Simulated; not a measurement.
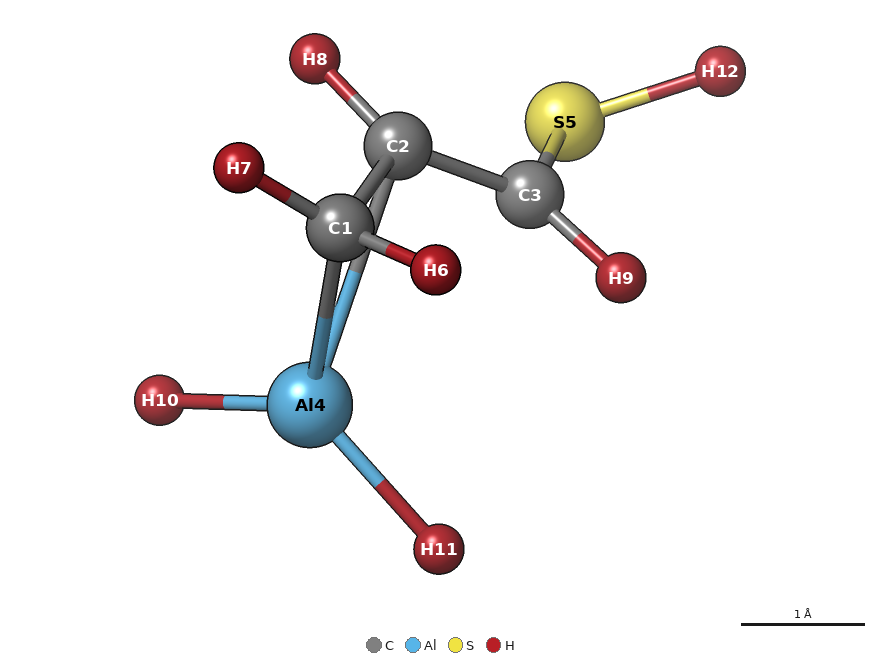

Orthographic view with a scale bar. The computed structure is the end point of a PBE0-D4/def2-TZVP optimisation. No frequency run is at hand to confirm it as a minimum.

Write Cartesian coordinates in Å in the frame of the picture: x to the right, y up, z towards the viewer, origin at the mean of the atomic positions.

```xyz
12
C3H7AlS
C   -0.67   0.11   1.43
C   -0.20   0.77   0.22
C    0.87   0.38  -0.52
Al  -0.92  -1.34   0.06
S    1.16   0.97  -2.15
H    0.11  -0.24   2.11
H   -1.50   0.60   1.93
H   -0.88   1.48  -0.25
H    1.62  -0.30  -0.10
H   -2.14  -1.30  -0.95
H    0.13  -2.51   0.17
H    2.43   1.38  -1.96
```

Time and hardware: the PBE0-D4/def2-TZVP relaxation behind this (12 atoms in its input) took 53 s on 4 threads of Arm Neoverse V2. The host was shared, so the time is rough. The program was a development build.
